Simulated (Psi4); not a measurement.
# UB3LYP/6-31G(d) (Cartesian functions) run of C2F5 (pentafluoroethyl)

Aim: the vertical ionisation energy of C2F5 (pentafluoroethyl) at UB3LYP/6-31G* (Cartesian functions), from 2 runs. The job is set up through a Python script.

The results are computed with Psi4 1.11.

### 1 The molecule

C2F5: 7 atoms, total charge 0, spin state doublet. As SMILES, `F[C](F)C(F)(F)F`. The coordinates come from a PBE0-D4/def2-TZVP relaxation.

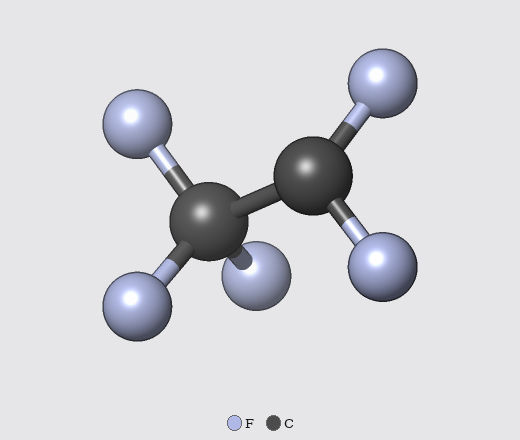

Viewed from a chosen angle; fluorine light blue, carbon dark grey.

### 2 The energy at UB3LYP/6-31G(d) (Cartesian functions)

c2f5.py

```python
import psi4

psi4.set_memory(2200000000)
psi4.set_num_threads(1)
psi4.core.set_output_file('output.dat', False)

mol = psi4.geometry("""
0 2
F      2.94991917    -1.59874610     0.96933502
C      0.60851071    -0.88518551     1.36655545
F     -0.87707859    -2.79911903     1.89475280
C     -0.43150006     0.90858032    -0.60567612
F      1.09218611     2.88578187    -0.84058797
F     -2.71137904     1.69340248     0.08171176
F     -0.63063940    -0.20473293    -2.86607202
units bohr
symmetry c1
no_reorient
no_com
""")

psi4.set_options({
    'basis': '6-31G*',
    'reference': 'uks',
    'puream': False,
    'e_convergence': 1e-09,
    'd_convergence': 1e-08,
    'scf_type': 'pk',
    'dft_radial_points': 99,
    'dft_spherical_points': 590,
    'maxiter': 100,
})

e_tot, wfn = psi4.energy('B3LYP', return_wfn=True)
psi4.oeprop(wfn, 'WIBERG_LOWDIN_INDICES', 'QUADRUPOLE', 'DIPOLE', title='B3LYP')
print('E =', round(e_tot, 9))
for k, v in sorted(psi4.core.scalar_variables().items()):
    print(f'{k:45s} {v:18.10f}')
```

On the command line:

```console
$ python c2f5.py
```

output.dat:

```text
[...]
  Running in c1 symmetry.
[...]
  Nuclear repulsion =  346.112002489475856
[...]
  Multiplicity = 2
[...]
  Nalpha       = 29
  Nbeta        = 28
[...]
    Number of basis functions: 105
[...]
   @UKS iter   1:  -575.25843932969622   -1.27214e-01   4.90907e-03 DIIS/ADIIS
[...]
   @UKS iter  13:  -575.33727413792508   -1.81899e-12   2.21126e-09 DIIS
[...]
   @S^2 Observed:                7.520801932E-01
[...]
    Orbital Energies [Eh]
    ---------------------
    Alpha Occupied:
       1A    -24.763407     2A    -24.763402     3A    -24.749379
       4A    -24.749358     5A    -24.745942     6A    -10.459615
       7A    -10.380372     8A     -1.340201     9A     -1.313154
      10A     -1.259759    11A     -1.245169    12A     -1.242653
      13A     -0.790127    14A     -0.685680    15A     -0.628627
      16A     -0.620358    17A     -0.614123    18A     -0.587013
      19A     -0.552601    20A     -0.498457    21A     -0.482443
      22A     -0.479386    23A     -0.475605    24A     -0.455598
      25A     -0.442594    26A     -0.435756    27A     -0.420967
      28A     -0.407333    29A     -0.252727
    Alpha Virtual:
[...]
  @UKS Final Energy:  -575.33727413792508
   => Energetics <=
    Nuclear Repulsion Energy =            346.1120024894758558
    One-Electron Energy =               -1487.0042720560086309
    Two-Electron Energy =                 616.6322100922708387
    DFT Exchange-Correlation Energy =     -51.0772146636630282
    Empirical Dispersion Energy =           0.0000000000000000
    VV10 Nonlocal Energy =                  0.0000000000000000
    Total Energy =                       -575.3372741379250783
[...]
 Multipole Moments:
 ------------------------------------------------------------------------------------
     Multipole            Electronic (a.u.)      Nuclear  (a.u.)        Total (a.u.)
 ------------------------------------------------------------------------------------
 L = 1.  Multiply by 2.5417464519 to convert [e a0] to [Debye]
 Dipole X            :          0.5811757           -0.5308618            0.0503138
 Dipole Y            :          0.0234862           -0.0703545           -0.0468683
 Dipole Z            :          2.4288467           -2.2824677            0.1463790
 Magnitude           :                                                    0.1617249
 L = 2.  Multiply by 1.3450342976 to convert [e a0^2] to [Debye ang]
 Quadrupole XX       :       -195.5301803          169.0598508          -26.4703295
 Quadrupole XY       :         37.7319380          -37.7290957            0.0028424
[...]
```

The script printed:

```text
E = -575.337274138
CURRENT ENERGY                                   -575.3372741379
CURRENT REFERENCE ENERGY                         -575.3372741379
DD SOLVATION ENERGY                                 0.0000000000
DFT FUNCTIONAL TOTAL ENERGY                      -575.3372741379
DFT TOTAL ENERGY                                 -575.3372741379
DFT VV10 ENERGY                                     0.0000000000
DFT XC ENERGY                                     -51.0772146637
GRID ELECTRONS ALPHA                               29.0000002802
GRID ELECTRONS BETA                                28.0000002326
GRID ELECTRONS TOTAL                               57.0000005128
NUCLEAR REPULSION ENERGY                          346.1120024895
ONE-ELECTRON ENERGY                             -1487.0042720560
PCM POLARIZATION ENERGY                             0.0000000000
PE ENERGY                                           0.0000000000
SCF ITERATION ENERGY                             -575.3372741379
SCF ITERATIONS                                     13.0000000000
SCF TOTAL ENERGY                                 -575.3372741379
TWO-ELECTRON ENERGY                               616.6322100923
XC GRID RADIAL POINTS                              99.0000000000
XC GRID SPHERICAL POINTS                          590.0000000000
XC GRID TOTAL POINTS                           385930.0000000000
```

Run time: 40 s. Hardware: 1 thread of Intel Xeon Platinum 8259CL at 2.50GHz (Skylake/Cascade Lake), shared host; peak memory 0.94 GiB.

### 3 The singlet cation: energy and gradient at B3LYP/6-31G(d) (Cartesian functions)

c2f5.xyz

```xyz
7
C2F5
F      1.561030    -0.846020     0.512950
C      0.322010    -0.468420     0.723150
F     -0.464130    -1.481230     1.002660
C     -0.228340     0.480800    -0.320510
F      0.577960     1.527090    -0.444820
F     -1.434800     0.896110     0.043240
F     -0.333720    -0.108340    -1.516660
```

calc.py

```python
import psi4

psi4.set_memory(2200000000)
psi4.set_num_threads(1)
psi4.set_output_file('run.log', False)

with open('c2f5.xyz') as f:
    atoms = ''.join(f.readlines()[2:])
m = psi4.geometry('1 1\n' + atoms + 'symmetry c1')

options = {'basis': '6-31G*', 'puream': False, 'e_convergence': 1e-09, 'd_convergence': 1e-08, 'scf_type': 'pk', 'dft_radial_points': 99, 'dft_spherical_points': 590}
psi4.set_options(options)

e_tot, wfn = psi4.gradient("b3lyp", return_wfn=True)
print('gradient / Eh bohr^-1')
print(e_tot.np.round(6))
print(f'energy = {wfn.energy():.10f} Eh')
```

On the command line:

```console
$ python calc.py
```

run.log:

```text
[...]
  Running in c1 symmetry.
[...]
  Nuclear repulsion =  346.112002362467138
[...]
  Multiplicity = 1
[...]
  Nalpha       = 28
  Nbeta        = 28
[...]
    Number of basis functions: 105
[...]
   @RKS iter   1:  -574.83413150936315    2.97094e-01   5.67031e-03 DIIS/ADIIS
[...]
   @RKS iter  13:  -574.96309266099161   -4.43379e-12   4.17468e-09 DIIS
[...]
    Orbital Energies [Eh]
    ---------------------
    Doubly Occupied:
       1A    -25.116524     2A    -25.116517     3A    -25.005696
       4A    -24.983546     5A    -24.983528     6A    -10.796168
       7A    -10.736885     8A     -1.653311     9A     -1.590281
      10A     -1.575670    11A     -1.485628    12A     -1.478738
      13A     -1.094027    14A     -0.975176    15A     -0.928444
      16A     -0.900289    17A     -0.879888    18A     -0.840828
      19A     -0.838844    20A     -0.794979    21A     -0.787271
      22A     -0.770283    23A     -0.713350    24A     -0.709990
      25A     -0.684716    26A     -0.671742    27A     -0.669425
      28A     -0.650458
[...]
  @RKS Final Energy:  -574.96309266099161
   => Energetics <=
    Nuclear Repulsion Energy =            346.1120023624671376
    One-Electron Energy =               -1470.9613101216439190
    Two-Electron Energy =                 600.5272727576667648
    DFT Exchange-Correlation Energy =     -50.6410576594816249
    Empirical Dispersion Energy =           0.0000000000000000
    VV10 Nonlocal Energy =                  0.0000000000000000
    Total Energy =                       -574.9630926609916060
[...]
 Multipole Moments:
 ------------------------------------------------------------------------------------
     Multipole            Electronic (a.u.)      Nuclear  (a.u.)        Total (a.u.)
 ------------------------------------------------------------------------------------
 L = 1.  Multiply by 2.5417464519 to convert [e a0] to [Debye]
 Dipole X            :          0.4343655            0.0623769            0.4967424
 Dipole Y            :         -0.7676395            0.0082463           -0.7593933
 Dipole Z            :          0.7991763            0.2681329            1.0673093
 Magnitude           :                                                    1.4009212
[...]
  -Total Gradient:
     Atom            X                  Y                   Z
    ------   -----------------  -----------------  -----------------
       1        0.047555870134    -0.028475974545    -0.035755794117
       2       -0.028527607418     0.134647787434     0.056717956354
       3       -0.034169870808    -0.054093868738    -0.016006332856
       4        0.037100220623    -0.089911705650     0.036696161012
       5       -0.005706289540     0.010425350213    -0.008171649683
       6       -0.004899511376     0.010649741063    -0.008351886638
       7       -0.011350280337     0.016722487320    -0.025161993658
[...]
```

On the terminal:

```text
gradient / Eh bohr^-1
[[ 0.047556 -0.028476 -0.035756]
 [-0.028528  0.134648  0.056718]
 [-0.03417  -0.054094 -0.016006]
 [ 0.0371   -0.089912  0.036696]
 [-0.005706  0.010425 -0.008172]
 [-0.0049    0.01065  -0.008352]
 [-0.01135   0.016722 -0.025162]]
energy = -574.9630926610 Eh
```

It took 38 s on 1 thread of Intel Xeon Platinum 8259CL at 2.50GHz (Skylake/Cascade Lake), shared host; peak memory 0.94 GiB.

### 4 Summary of results

Level: UB3LYP/6-31G* (Cartesian functions).

| quantity | value |
| --- | --- |
| doublet C2F5: total energy | -575.33727 Eh |
| doublet C2F5: dipole moment | 0.41 D |
| doublet C2F5: HOMO energy (highest over α and β) | -6.88 eV |
| doublet C2F5: LUMO energy (lowest over α and β) | -2.49 eV |
| doublet C2F5: ⟨S²⟩ | 0.752 |
| singlet cation: total energy | -574.96309 Eh |
| singlet cation: HOMO energy | -17.70 eV |
| singlet cation: LUMO energy | -13.29 eV |
| singlet cation: HOMO–LUMO gap | 4.41 eV |
| singlet cation: largest force on an atom | 7.655 eV/Å |
| vertical ionisation energy (to the singlet cation) | 10.182 eV |

What this shows: Removing an electron at fixed nuclei costs 10.18 eV (235 kcal/mol). Only the singlet of the ionised species was computed; a triplet could lie lower.
